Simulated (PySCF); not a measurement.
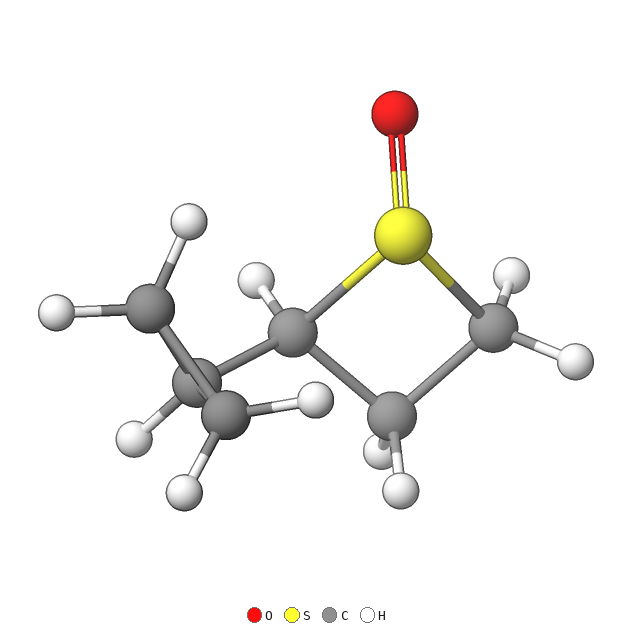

Double and triple bonds are drawn as two and three sticks.

Geometry: an end point of a reaction path computed with GFN2-xTB.

Count the atoms of each element.

C6H10OS, 18 atoms: 6 carbon, 10 hydrogen, 1 oxygen and 1 sulfur.

Does it have rings?

Independent rings (smallest set): 1 of 3 members, 1 of 4 members.

How many bonds of each kind are drawn?

10 C–H, 6 C–C, 2 C–S, 1 O–S.

Name some functional groups or characteristic bonds that it holds.

Among them: sulfoxide.

What is its SMILES?

O=[S@@]1CC[C@H]1C1CC1

Cost: the PBE0/pcSseg-1 NMR shielding run behind this (18 atoms in its input) took 23 s on one thread of AMD EPYC 7R13, with a peak memory of 0.86 GiB. The host was shared with other jobs.
